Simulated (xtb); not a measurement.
## Ts calculation, with input and output: Si₂PH₆F (part 1 of 2)

The run: ts calculation of Si₂PH₆F, SMILES F[SiH]([SiH3])P. Method and program: GFN2-xTB (xtb 6.7.1 later snapshot).

The geometry was optimised with GFN2-xTB.

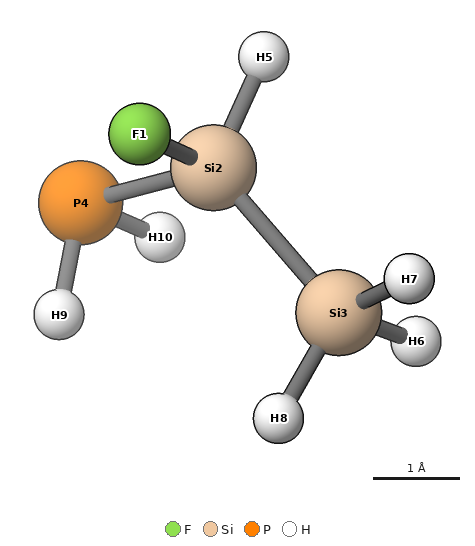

The input geometry (ball-and-stick view, seen at an oblique angle; atoms are numbered from 1 in the order of the input). Bond lengths as drawn: F–Si 1.62 Å, H–P 1.38 to 1.39 Å, H–Si 1.46 to 1.47 Å, P–Si 2.25 Å and Si–Si 2.32 Å.

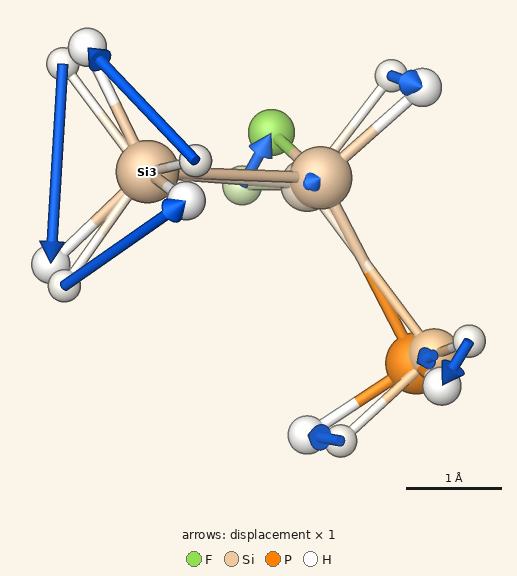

Start (faint) and end (solid) with the displacements as blue arrows, at true length (ball-and-stick view, seen at a tilt). The two geometries are laid on each other by the best rigid fit. The largest move after the best rigid fit is that of H7, 2.13 Å. Largest moves by element: H 2.13 Å, F 0.66 Å, P 0.30 Å, Si 0.23 Å. Among the contacts that change: Si3–H7 1.463 → 1.467 Å. Among the angles that change: Si2–Si3–H8 112.3° → 110.3°. (Atoms are counted from 1 in the order of the input.)

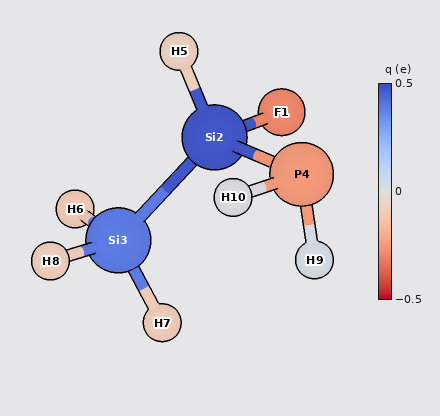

Mulliken charges, as the colour of each atom (ball-and-stick view, seen at a tilt; atoms are numbered from 1 in the order of the input). By element: F −0.29, Si +0.39 to +0.47, P −0.25 and H −0.11 to +0.03 e.

The input and output of the run follow.

### Input (geom.xyz)
```
10

F     -1.85412000     1.26465000    -0.23723000
Si    -0.27357000     0.89907000    -0.21743000
Si     0.03302000    -0.65235000     1.48676000
P      0.18732000     0.32049000    -2.33942000
H      0.32222000     2.22478000    -0.03259000
H      1.45895000    -0.95051000     1.65096000
H     -0.47118000    -0.15588000     2.76739000
H     -0.64136000    -1.92519000     1.20795000
H     -0.25631000    -0.98661000    -2.22474000
H      1.49501000    -0.03845000    -2.06163000
```

### File .CHRG
```
0
```

### File .UHF
```
0
```

### File product.xyz
```
10

F      0.648860     2.188953     0.135375
Si    -0.270612     0.900087    -0.220219
Si     0.046528    -0.641862     1.488937
P     -2.317826     1.759207    -0.566228
H      0.236310     0.548479    -1.549114
H      1.461298    -0.965250     1.677136
H     -0.473594    -0.159113     2.773512
H     -0.662046    -1.888793     1.182721
H     -2.676320     1.788372     0.771548
H     -2.911657     0.523869    -0.758339
```

### File detailed.inp
```
$path
   nrun=1
   npoint=15
   anopt=3
   kpush=0.003
   kpull=-0.015
   ppull=0.05
   alp=1.2
$end
```

Command:
```bash
xtb geom.xyz --path product.xyz -I detailed.inp -P 1 > run.log 2> xtb.err
```

### What the program printed
```
* xtb version 6.7.1
   ID    Z sym.   atoms
    1    9 F      1
    2   14 Si     2, 3
    3   15 P      4
    4    1 H      5-10

           -------------------------------------------------
          |                Calculation Setup                |
           -------------------------------------------------

          program call               : xtb geom.xyz --path product.xyz -I detailed.inp -P 1
          coordinate file            : geom.xyz
          omp threads                :                     1

           -------------------------------------------------
          |                 G F N 2 - x T B                 |
           -------------------------------------------------

      * Hamiltonian:
        H0-scaling (s, p, d)           1.850000    2.230000    2.230000
        zeta-weighting                 0.500000
      * Dispersion:
        s8                             2.700000
        a1                             0.520000
        a2                             5.000000
        s9                             5.000000
      * Repulsion:
        kExp                           1.500000    1.000000
        rExp                           1.000000
      * Coulomb:
        alpha                          2.000000
        third order                    shell-resolved
        anisotropic                    true
        a3                             3.000000
        a5                             4.000000
        cn-shift                       1.200000
        cn-exp                         4.000000
        max-rad                        5.000000

          ...................................................
          :                      SETUP                      :
          :.................................................:
          :  # basis functions                  40          :
          :  # atomic orbitals                  37          :
          :  # shells                           17          :
          :  # electrons                        26          :
          :  max. iterations                   250          :
          :  Hamiltonian                  GFN2-xTB          :
          :  restarted?                      false          :
          :  GBSA solvation                  false          :
          :  PC potential                    false          :
          :  electronic temp.          300.0000000     K    :
          :  accuracy                    1.0000000          :
          :  -> integral cutoff          0.2500000E+02      :
          :  -> integral neglect         0.1000000E-07      :
          :  -> SCF convergence          0.1000000E-05 Eh   :
          :  -> wf. convergence          0.1000000E-03 e    :
          :  Broyden damping             0.4000000          :
          :  net charge                          0          :
          :  unpaired electrons                  0          :
          ...................................................

 iter      E             dE          RMSdq      gap      omega  full diag
   1    -13.7844318 -0.137844E+02  0.749E+00    3.71       0.0  T
   2    -13.8883907 -0.103959E+00  0.303E+00    3.80       1.0  T
   3    -13.8919325 -0.354178E-02  0.202E+00    3.91       1.0  T
   4    -13.8940088 -0.207626E-02  0.132E+00    3.90       1.0  T
   5    -13.8950018 -0.993034E-03  0.762E-01    3.93       1.0  T
   6    -13.8951405 -0.138678E-03  0.360E-01    3.95       1.0  T
   7    -13.8951584 -0.179397E-04  0.111E-01    3.93       1.0  T
   8    -13.8951705 -0.120694E-04  0.656E-02    3.94       1.0  T
   9    -13.8951714 -0.922575E-06  0.272E-02    3.93       1.2  T
  10    -13.8951729 -0.153473E-05  0.962E-03    3.93       3.3  T
  11    -13.8951730 -0.599673E-07  0.328E-03    3.93       9.6  T
  12    -13.8951730 -0.336942E-08  0.125E-03    3.93      25.3  T
  13    -13.8951730 -0.566864E-09  0.287E-04    3.93     110.1  T
  14    -13.8951730  0.156852E-11  0.136E-04    3.93     232.5  T

   *** convergence criteria satisfied after 14 iterations ***

         #    Occupation            Energy/Eh            Energy/eV
      -------------------------------------------------------------
         1        2.0000           -0.8544934             -23.2520
       ...           ...                  ...                  ...
         7        2.0000           -0.4991544             -13.5827
         8        2.0000           -0.4684180             -12.7463
         9        2.0000           -0.4452534             -12.1160
        10        2.0000           -0.4452233             -12.1151
        11        2.0000           -0.4380352             -11.9195
        12        2.0000           -0.4095697             -11.1450
        13        2.0000           -0.3750332             -10.2052 (HOMO)
        14                         -0.2305283              -6.2730 (LUMO)
        15                         -0.2272918              -6.1849
        16                         -0.2098147              -5.7093
        17                         -0.1995126              -5.4290
        18                         -0.1758054              -4.7839
       ...                                ...                  ...
        37                          1.0894083              29.6443
      -------------------------------------------------------------
                  HL-Gap            0.1445048 Eh            3.9322 eV
             Fermi-level           -0.3027808 Eh           -8.2391 eV

 SCC (total)                   0 d,  0 h,  0 min,  0.006 sec
 SCC setup                      ...        0 min,  0.000 sec (  1.010%)
 Dispersion                     ...        0 min,  0.000 sec (  0.542%)
 classical contributions        ...        0 min,  0.000 sec (  0.096%)
 integral evaluation            ...        0 min,  0.001 sec ( 12.764%)
 iterations                     ...        0 min,  0.004 sec ( 62.605%)
 molecular gradient             ...        0 min,  0.001 sec ( 21.824%)
 printout                       ...        0 min,  0.000 sec (  1.005%)

         :::::::::::::::::::::::::::::::::::::::::::::::::::::
         ::                     SUMMARY                     ::
         :::::::::::::::::::::::::::::::::::::::::::::::::::::
         :: total energy             -13.815251059096 Eh    ::
         :: gradient norm              0.000556883511 Eh/a0 ::
         :: HOMO-LUMO gap              3.932176869521 eV    ::
         ::.................................................::
         :: SCC energy               -13.895161887835 Eh    ::
         :: -> isotropic ES            0.035459168112 Eh    ::
         :: -> anisotropic ES         -0.001795250835 Eh    ::
         :: -> anisotropic XC          0.002892116877 Eh    ::
         :: -> dispersion             -0.006758219091 Eh    ::
         :: repulsion energy           0.079910828739 Eh    ::
         :: add. restraining           0.000000000000 Eh    ::
         :: total charge               0.000000000000 e     ::
         :::::::::::::::::::::::::::::::::::::::::::::::::::::

           -------------------------------------------------
          |                Property Printout                |
           -------------------------------------------------

    * Orbital Energies and Occupations

         #    Occupation            Energy/Eh            Energy/eV
      -------------------------------------------------------------
         1        2.0000           -0.8544934             -23.2520
         2        2.0000           -0.7449251             -20.2704
         3        2.0000           -0.6740993             -18.3432
         4        2.0000           -0.6103657             -16.6089
         5        2.0000           -0.5132383             -13.9659
         6        2.0000           -0.5106880             -13.8965
         7        2.0000           -0.4991544             -13.5827
         8        2.0000           -0.4684180             -12.7463
         9        2.0000           -0.4452534             -12.1160
        10        2.0000           -0.4452233             -12.1151
        11        2.0000           -0.4380352             -11.9195
        12        2.0000           -0.4095697             -11.1450
        13        2.0000           -0.3750332             -10.2052 (HOMO)
        14                         -0.2305283              -6.2730 (LUMO)
        15                         -0.2272918              -6.1849
        16                         -0.2098147              -5.7093
        17                         -0.1995126              -5.4290
        18                         -0.1758054              -4.7839
        19                         -0.1724908              -4.6937
        20                         -0.1353853              -3.6840
        21                         -0.1328196              -3.6142
        22                         -0.1017739              -2.7694
        23                         -0.0702877              -1.9126
        24                         -0.0374966              -1.0203
       ...                                ...                  ...
        37                          1.0894083              29.6443
      -------------------------------------------------------------
                  HL-Gap            0.1445048 Eh            3.9322 eV
             Fermi-level           -0.3027808 Eh           -8.2391 eV
```

Cost: the xtb run behind this (10 atoms in its input) took 0.64 s (wall time) on one thread of Arm Neoverse V2. The host was shared with other jobs.
